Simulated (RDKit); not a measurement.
**One shape, several levels: C2H6ClNSi (SMILES C=NC[SiH2]Cl)**

Aim: a comparison of 3 runs (MMFF94, UFF, extended Hückel) of C2H6ClNSi. The job is set up through a Python script.

Program for the calculation: RDKit 2026.09.1.

## (1) The structure to begin with

The species is C2H6ClNSi (11 atoms), meant as a singlet with charge 0. As SMILES, `C=NC[SiH2]Cl`. Geometry: relaxed at GFN2-xTB. This is one conformer, not always the lowest.

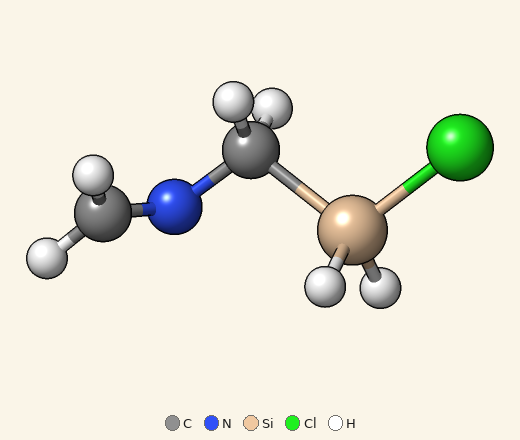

Viewed from a chosen angle; carbon grey, nitrogen blue, silicon light orange, chlorine green, hydrogen white.

## (2) The energy at MMFF94 (run 1)

The input, mol.sdf:

```

     RDKit          3D

 11 10  0  0  0  0  0  0  0  0999 V2000
    1.2510   -0.3556    1.5733 C   0  0  0  0  0  0  0  0  0  0  0  0
    0.1118   -0.5818    1.1051 N   0  0  0  0  0  0  0  0  0  0  0  0
   -0.5574    0.3978    0.3217 C   0  0  0  0  0  0  0  0  0  0  0  0
   -0.5871   -0.2018   -1.4979 Si  0  0  0  0  0  4  0  0  0  0  0  0
   -1.5530    1.2002   -2.5779 Cl  0  0  0  0  0  0  0  0  0  0  0  0
    1.7949    0.5892    1.4481 H   0  0  0  0  0  0  0  0  0  0  0  0
    1.7374   -1.1329    2.1430 H   0  0  0  0  0  0  0  0  0  0  0  0
   -1.5846    0.4670    0.6884 H   0  0  0  0  0  0  0  0  0  0  0  0
   -0.0949    1.3959    0.3958 H   0  0  0  0  0  0  0  0  0  0  0  0
   -1.2998   -1.4686   -1.6006 H   0  0  0  0  0  0  0  0  0  0  0  0
    0.7816   -0.3094   -1.9990 H   0  0  0  0  0  0  0  0  0  0  0  0
  2  1  2  0
  3  2  1  0
  4  3  1  0
  5  4  1  0
  6  1  1  0
  7  1  1  0
  8  3  1  0
  9  3  1  0
 10  4  1  0
 11  4  1  0
M  END
$$$$
```

The input, job.py:

```python
# MMFF94 energy with RDKit
import json
import numpy as np
from rdkit import Chem
from rdkit.Chem import AllChem

molecule = Chem.MolFromMolFile("mol.sdf", removeHs=False)
symbols = [a.GetSymbol() for a in molecule.GetAtoms()]
start = molecule.GetConformer().GetPositions().copy()

props = AllChem.MMFFGetMoleculeProperties(molecule, mmffVariant="MMFF94")
ff = AllChem.MMFFGetMoleculeForceField(molecule, props)
e = ff.CalcEnergy()
g = np.array(ff.CalcGrad()).reshape(-1, 3)
print(f"MMFF94 energy {e:.5f} kcal/mol, gradient norm {np.linalg.norm(g):.4f} kcal/mol/angstrom")
print("atom  type  charge   gradient")
for i, a in enumerate(symbols):
    print(f"{a:<2}{i + 1:<3} {props.GetMMFFAtomType(i):4d} {props.GetMMFFPartialCharge(i):8.4f}  " + " ".join(f"{c:9.4f}" for c in g[i]))
names = ["Bond", "Angle", "StretchBend", "Oop", "Torsion", "VdW", "Ele"]
terms = []
for name in names:
    for other in names:
        getattr(props, f"SetMMFF{other}Term")(other == name)
    terms.append(AllChem.MMFFGetMoleculeForceField(molecule, props).CalcEnergy())
    print(f"{name:<12} {terms[-1]:11.5f} kcal/mol")
json.dump(dict(symbols=symbols, start=start.tolist(), energy=e, gradient=g.tolist(), charges_other=[props.GetMMFFPartialCharge(i) for i in range(len(symbols))], atom_types=[str(props.GetMMFFAtomType(i)) for i in range(len(symbols))], energy_term_names=names, energy_terms=terms), open("results.json", "w"))
```

Command:

```bash
python job.py
```

Output:

```text
MMFF94 energy 49.15227 kcal/mol, gradient norm 71.7423 kcal/mol/angstrom
atom  type  charge   gradient
C 1      3   0.3300   -26.2346  -17.7734   -8.8849
N 2      9  -0.6960    26.2570   36.8087   -1.1712
C 3      1   0.1655     5.3762  -15.9906   18.5179
Si4     19   0.8506    -0.6924   -7.0332  -22.3792
Cl5     12  -0.3701     7.5118   -9.9905   10.5076
H 6      5   0.0600    -3.5666   -2.2590    0.2926
H 7      5   0.0600   -11.0036    7.8206   -9.8953
H 8      5   0.0000     2.1817   -4.6361    2.8131
H 9      5   0.0000     3.2592    3.1467    2.7810
H 10     5  -0.2000     5.4171    9.0355    2.9501
H 11     5  -0.2000    -8.5057    0.8714    4.4684
Bond             3.56592 kcal/mol
Angle            4.53394 kcal/mol
StretchBend     -2.20180 kcal/mol
Oop              0.00028 kcal/mol
Torsion          1.03533 kcal/mol
VdW              2.34356 kcal/mol
Ele             39.87504 kcal/mol
```

Run time: 0.16 s. Hardware: 1 thread of Arm Neoverse V2, shared host.

## (3) A single-point energy at UFF (run 2)

mol.sdf is that of step 2.

The input, run.py:

```python
import json
import numpy as np
from rdkit import Chem
from rdkit.Chem import AllChem

m = Chem.MolFromMolFile("mol.sdf", removeHs=False)
symbols = [a.GetSymbol() for a in m.GetAtoms()]
start = m.GetConformer().GetPositions().copy()

ff = AllChem.UFFGetMoleculeForceField(m)
e = ff.CalcEnergy()
g = np.array(ff.CalcGrad()).reshape(-1, 3)
print(f"UFF energy {e:.5f} kcal/mol, gradient norm {np.linalg.norm(g):.4f} kcal/mol/angstrom")
json.dump(dict(symbols=symbols, start=start.tolist(), energy=e, gradient=g.tolist()), open("results.json", "w"))
```

Command:

```bash
python run.py
```

Output:

```text
UFF energy 7.12511 kcal/mol, gradient norm 97.9783 kcal/mol/angstrom
```

Run time: 0.16 s. Hardware: 1 thread of Arm Neoverse V2, shared host.

## (4) Energy and one-electron properties at extended Hückel (run 3)

The input, mol.xyz:

```xyz
11

C      1.250960    -0.355650     1.573310
N      0.111800    -0.581750     1.105070
C     -0.557430     0.397850     0.321690
Si    -0.587090    -0.201840    -1.497880
Cl    -1.552960     1.200220    -2.577940
H      1.794920     0.589220     1.448100
H      1.737420    -1.132940     2.143040
H     -1.584580     0.467000     0.688410
H     -0.094860     1.395940     0.395770
H     -1.299760    -1.468650    -1.600570
H      0.781580    -0.309400    -1.999010
```

The input, job.py:

```python
# eht eht with RDKit
import json
import numpy as np
from rdkit import Chem
from rdkit.Chem import AllChem
from rdkit.Chem import rdDetermineBonds
from rdkit.Chem import rdEHTTools

mol = Chem.MolFromXYZFile("mol.xyz")
symbols = [a.GetSymbol() for a in mol.GetAtoms()]
start = mol.GetConformer().GetPositions().copy()

ok, res = rdEHTTools.RunMol(mol, keepOverlapAndHamiltonianMatrices=True)
if not ok:
    raise RuntimeError("the extended Hueckel run failed")
eps = np.array(res.GetOrbitalEnergies())
nel = res.numElectrons
homo = (nel + 1) // 2 - 1
print(f"{res.numOrbitals} orbitals, {nel} valence electrons, sum of one-electron energies {res.totalEnergy:.4f} eV")
for i in range(max(0, homo - 8), min(len(eps), homo + 4)):
    print(f"{i + 1:4d} {eps[i]:10.4f} eV", "(HOMO)" if i == homo else "(LUMO)" if i == homo + 1 else "")
q = np.array(res.GetAtomicCharges())
print("Mulliken charges:", " ".join(f"{a}{i + 1}={c:+.3f}" for i, (a, c) in enumerate(zip(symbols, q))))
op = res.GetReducedOverlapPopulationMatrix()
pairs = [(k, i, op[i * (i + 1) // 2 + k]) for i in range(len(symbols)) for k in range(i) if abs(op[i * (i + 1) // 2 + k]) > 0.1]
print("reduced overlap populations above 0.1")
for k, i, p in pairs:
    print(f"  {symbols[k]}{k + 1}-{symbols[i]}{i + 1} {p:7.3f}")
json.dump(dict(symbols=symbols, start=start.tolist(), energy=res.totalEnergy * 23.060548, homo=eps[homo], lumo=eps[homo + 1] if homo + 1 < len(eps) else None, orbital_energies=eps.round(4).tolist(), charges_mulliken=q.tolist(), bond_orders=[[k + 1, i + 1, round(p, 4)] for k, i, p in pairs], nel=nel), open("results.json", "w"))
```

Command:

```bash
python job.py
```

Output:

```text
26 orbitals, 30 valence electrons, sum of one-electron energies -532.8130 eV
   7   -15.8310 eV
   8   -15.3745 eV
   9   -15.1704 eV
  10   -14.7174 eV
  11   -14.3129 eV
  12   -14.0883 eV
  13   -13.6215 eV
  14   -12.9775 eV
  15   -12.2976 eV (HOMO)
  16    -8.7860 eV (LUMO)
  17     3.0683 eV
  18     4.6759 eV
Mulliken charges: C1=+0.336 N2=-0.689 C3=-0.114 Si4=+1.248 Cl5=-0.349 H6=+0.013 H7=+0.027 H8=+0.028 H9=+0.013 H10=-0.255 H11=-0.259
reduced overlap populations above 0.1
  C1-N2   1.218
  C1-C3  -0.123
  N2-C3   0.723
  C3-Si4   0.628
  Si4-Cl5   0.753
  C1-H6   0.773
  C1-H7   0.798
  C3-H8   0.788
  C3-H9   0.783
  Si4-H10   0.730
  Si4-H11   0.727
```

It took 0.16 s on 1 thread of Arm Neoverse V2, shared host.

Atomic charges (e):

```
atom  Mulliken
  C1    +0.336
  N2    -0.689
  C3    -0.114
 Si4    +1.248
 Cl5    -0.349
  H6    +0.013
  H7    +0.027
  H8    +0.028
  H9    +0.013
 H10    -0.255
 H11    -0.259
```

## (5) The series

```
run            level        task  energy (Eh)  largest force (eV/Å)  wall time
  1           MMFF94      energy     0.078329                 1.961     0.16 s
  2              UFF      energy     0.011355                 2.863     0.16 s
  3  extended Hückel  properties   -19.580517                     –     0.16 s
```

## (6) What came out

| quantity | value |
| --- | --- |
| run 3: sum of orbital energies | -19.58052 Eh |
| run 3: HOMO energy | -12.30 eV |
| run 3: LUMO energy | -8.79 eV |
| run 3: HOMO–LUMO gap | 3.51 eV |

In words: Force-field and semi-empirical energies have zeros of their own, so their totals don't compare. All runs together took 0.48 s, the longest 0.16 s.
